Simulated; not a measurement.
# Rh(100) / 3 layers Pd(100) / Rh(100): resistance against film thickness, part 3 of 3

Wanted: interface resistance and thickness dependence for Rh(100) / 3 layers Pd(100) / Rh(100).

unnamed code; plane-wave DFT, LDA, PAW files; ballistic transport by layer matching (Landauer), zero bias; PAW set soft_1 (the session's first sound run).

So far. Step 6 (With 10 layers, k-mesh 14×14×1, film layers 10): The conductance of the junction is 9.2e14 S/m², 4.8 % under the 9.7e14 S/m² of the last finished run, within the error estimates, leads' steps apart, of 4.9 and 4.9 %. The estimate from the leads' steps, 57 %, is larger still.

## Step 8: With 5 layers

This step: plane-wave DFT, LDA, PAW files; ballistic transport by layer matching (Landauer), zero bias; changed: output.transmission.temperature = 77.0; PAW set soft_1.

System of this step: Rh(100) / 5 layers Pd(100) / Rh(100). The cell holds 14 atoms: 9 Rh and 5 Pd. Its edges and angles: a = 2.689 Å, b = 2.689 Å, c = 27.287 Å, α = 90.0°, β = 90.0°, γ = 90.0°. It derives from Rh and Pd. Regions: lead, 9 atoms (9 Rh); films, 5 atoms (5 Pd). The structure is stacked along c, and the current runs across the ab planes.

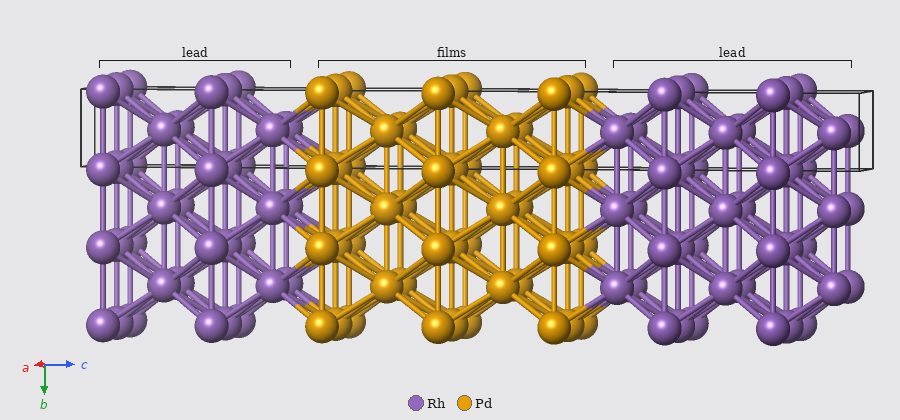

The cell of this step (rhodium purple, palladium orange). 2×3×1 cells are drawn. Some periodic images of atoms are drawn too.

Contents of input.yaml:

```yaml
crystal:
  lattice:
    - [2.6891977995, 0.0, 0.0]
    - [0.0, 2.6891977995, 0.0]
    - [0.0, 0.0, 27.2868865215]
  atoms:
    - { symbol: Rh, position: [0.0, 0.0, 0.0348436601] }
    - { symbol: Rh, position: [0.5, 0.5, 0.1045309804] }
    - { symbol: Rh, position: [0.0, 0.0, 0.1742183007] }
    - { symbol: Rh, position: [0.5, 0.5, 0.2439056209] }
    - { symbol: Pd, position: [0.0, 0.0, 0.3160306928] }
    - { symbol: Pd, position: [0.5, 0.5, 0.3905935163] }
    - { symbol: Pd, position: [0.0, 0.0, 0.4651563399] }
    - { symbol: Pd, position: [0.5, 0.5, 0.5397191634] }
    - { symbol: Pd, position: [0.0, 0.0, 0.6142819869] }
    - { symbol: Rh, position: [0.5, 0.5, 0.6864070588] }
    - { symbol: Rh, position: [0.0, 0.0, 0.7560943791] }
    - { symbol: Rh, position: [0.5, 0.5, 0.8257816993] }
    - { symbol: Rh, position: [0.0, 0.0, 0.8954690196] }
    - { symbol: Rh, position: [0.5, 0.5, 0.9651563399] }
kpoints:
  mp_grid: { grid: [14, 14, 1] }
hamiltonian:
  xc: lda
  pseudopotentials: { kind: paw, paw: { folder: soft_1 }, xc_functional: pbe }
scf:
  occupations: { method: fermi_dirac, width: 0.1 }
output:
  transmission:
    leads: [[0, 1]]
    kmesh: [28, 28]
    e_range: [-0.27, 0.27]
    de: 0.036
    temperature: 77.0
  write_potential: true
  write_density: true
  volumetric_format: npy
```

Started as:

```
$ dft run input.yaml --threads 4 --pin off --max-ram 8192MiB --backend cpu --events-out ev --progress --plain --runs-dir out
```

Numbers of over 12 decimals in the logs are rounded to 6 here.

What it wrote:

```text
[...]
Crystal: 14 atoms, lattice volume = 197.333 Å³
Basis set: ecut = 420 eV, 3919 PW (Γ)
Bands: 146, of which v1, the nominal top of the filled ones, is band 122 counted from 1 (121 counted from 0)
Symmetry: 16 space group operations
[...]
k-points: 36 of 196
[...]
SCF iter   1: F=—  HF=-90761.742749 eV  |F-HF|=—  |Δ(HF+E_count)|=         —  Δρ=3.02e-1  dr2=5.32e3  ethr=3.10e-3  ⟨swp⟩=5.0  Hψ=17722  notcnv=0  defer=60
[...]
SCF iter  12: F=-90731.262199 eV  HF=-90731.262199 eV  |F-HF|=8.85e-9  |Δ(HF+E_count)|=   3.77e-9  Δρ=1.11e-6  dr2=9.43e-9  ethr=4.12e-11  ⟨swp⟩=2.0  Hψ=9654  notcnv=0
SCF 1 converged in 12 iterations: F = -90731.262199 eV  dr2 = 9.43e-9
[...]
transmission: 552 of 5520 steps passed
transmission: 1104 of 5520 steps passed
[...]
transmission: 5520 of 5520 steps passed
SCF converged after 12 iterations
Free energy (F): -90731.262199 eV
[...]
Internal energy: -90730.567346 eV  (E = F + TS)
E sigma→0 (E₀):  -90730.914773 eV
Entropy (-TS):   -0.694853 eV (-49.632 meV/atom)
Fermi energy:    21.085453 eV
[...]
--- Band table (eV; the first three rows and the last of 36) ---
  k-point 0: bands = [... 118 lower, 20.7424, 20.7424, 20.7545, 20.8610, 20.8610, 20.9213, 21.0037, 21.0039, ... 20 higher]
  k-point 1: bands = [... 118 lower, 20.5321, 20.5470, 20.5483, 20.6678, 20.7058, 20.8980, 20.9207, 20.9805, ... 20 higher]
  k-point 2: bands = [... 118 lower, 20.2617, 20.3004, 20.3229, 20.5416, 20.6154, 20.7078, 20.8113, 20.9809, ... 20 higher]
  k-point 35: bands = [... 118 lower, 22.0459, 22.0857, 22.0866, 22.0882, 22.0934, 22.0951, 22.2470, 22.2470, ... 20 higher]
--- Transmission ---
  basis      : 69 plane waves across, 46 finite elements along
  points     : 120, standing for a mesh of 28 x 28
[...]
channels       : 2.219388e0 a spin
    conductance    : none, the energies end too early or step too widely for 77 K: set another output.transmission.e_range or a lower de, or, where they end at an eighth of basis.ecutwfc, a higher one
    slowest decay  : 0.0127 /Å at (0.4286, 0.2857)
  junction   : crystal 0 to crystal 0, -0.70 to 24.69 Å
    transmission   : 9.266666e-1 a spin
[...]
```

Run time: 75 s. Hardware: 4 threads of Arm Neoverse V1, shared host; peak memory 1.2 GiB.

Numbers from this step:

- free energy: -90731.2622 eV
- energy at zero smearing: -90730.9148 eV
- Fermi energy: 21.09 eV
- step of the lead's potential: 2.7 meV

Per spin. Table of transmission, zone mean by energy, zero at the Fermi level:

| energy (eV) | transmission, zone mean |
| --- | --- |
| -0.270 | 1.29 |
| -0.234 | 1.27 |
| -0.198 | 1.25 |
| -0.162 | 1.24 |
| -0.126 | 1.21 |
| -0.090 | 1.16 |
| -0.054 | 1.07 |
| -0.018 | 0.998 |
| 0.018 | 0.927 |
| 0.054 | 0.886 |
| 0.090 | 0.814 |
| 0.126 | 0.801 |
| 0.162 | 0.763 |
| 0.198 | 0.727 |
| 0.234 | 0.685 |
| 0.270 | 0.652 |

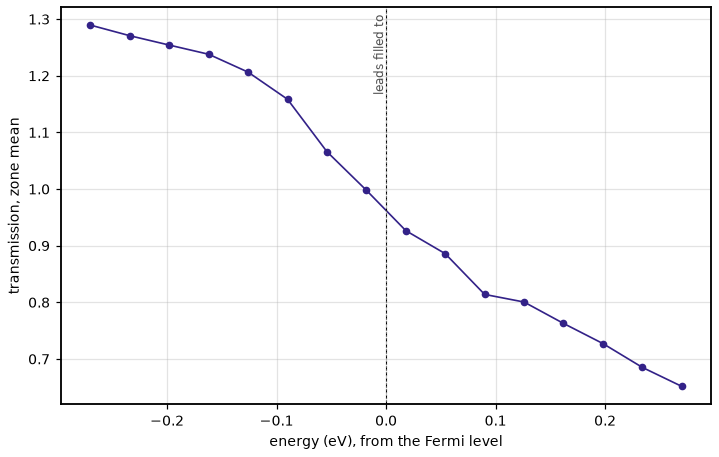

Transmission, zone mean against energy.

With these settings the solved energies don't cover or resolve the Fermi function, so the program prints no conductance.

## Step 9: Outcome

```yaml
area_resistance_3_layers: 0.459 fΩ m²
area_resistance_5_layers: 0.542 fΩ m²
area_resistance_6_layers: 0.562 fΩ m²
area_resistance_8_layers: 0.613 fΩ m²
area_resistance_10_layers: 0.666 fΩ m²
```

The stack adds 0.46 fΩ m² with 3 layers and 0.67 fΩ m² with 10. From 5 to 10 layers it grows by 23 %, though no single step exceeds the two runs' error estimates together; nothing scatters inside a perfect film, so this is no ohmic growth. Atoms sit on ideal sites and aren't relaxed. The program's estimate of the error from the leads' steps alone runs to 15905 %, although the steps are small; only longer leads would test it. Pd(100) is compressed by 2.2 % in plane to fit Rh(100), at its own atomic volume.

[Logs are printed without paths, hosts, clocks, repeated set-up lines and the standing remarks that a program may print on its own settings, such as how far it seeks lower states.]

[Hosts, paths, dates, database ids (printed as entryN), source tags and the programs' standing remarks are cut or masked in the printed files.]
